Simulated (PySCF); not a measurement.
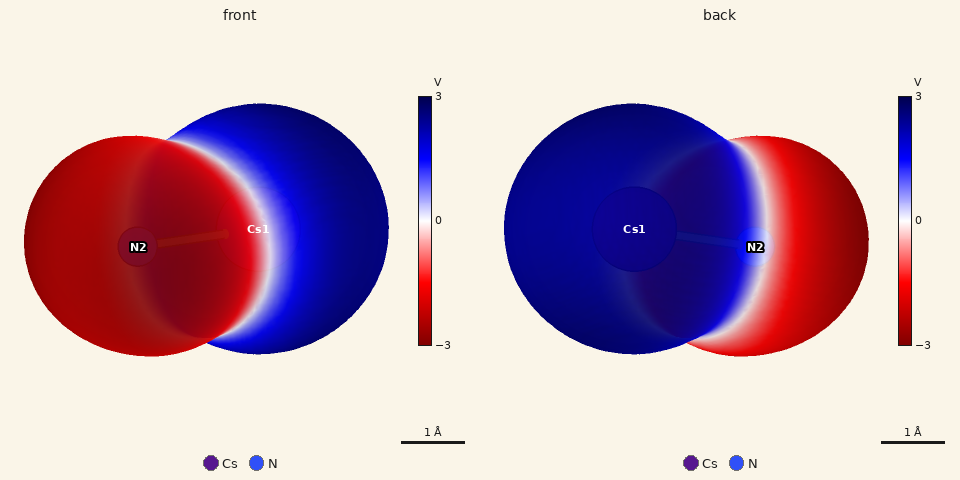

Figure 1: CsN (triplet). The electrostatic potential painted on the density surface at 0.002 e/bohr³, seen from the front and from behind; red is negative and blue positive.

Core potentials replace the inner electrons of Cs.

Theory: PBE0/def2-TZVPP, non-relativistic Hamiltonian with scalar-relativistic core potentials where named, at a bond length of 2.511 Å (PySCF).

Question: Where is the surface potential most negative and most positive?

Answer: The most negative region (about −2.9 V) lies over N2, the most positive (about +2.7 V) over Cs1. N2 is a likely acceptor of a hydrogen bond.
